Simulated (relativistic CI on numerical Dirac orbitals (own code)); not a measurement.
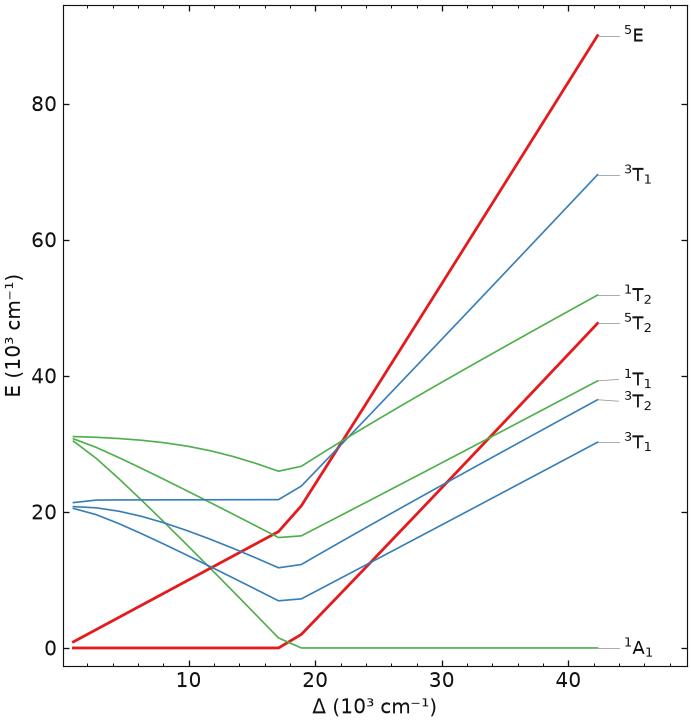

Term energies above the ground term against the cubic field splitting, with B = 900 cm⁻¹, C = 4,280 cm⁻¹. Parametric ligand-field model of a d shell (Racah B and C, crystal field, no spin-orbit coupling), computed by exact diagonalisation. Parity subscripts are left off.

### Which d count and geometry does this diagram belong to?

d⁶ in an octahedral field (d⁴ in a tetrahedral field gives the same diagram). The ground state changes: ⁵T₂ from Δ = 900 cm⁻¹, then ¹A₁ from Δ = 18,900 cm⁻¹. This is a change of spin, from S = 2.0 to S = 0.0, between Δ = 17,100 cm⁻¹ and Δ = 18,900 cm⁻¹. At Δ = 17,100 cm⁻¹ the lowest spin-allowed transitions from ⁵T₂ go to ⁵E at 17,100 cm⁻¹ (585 nm).
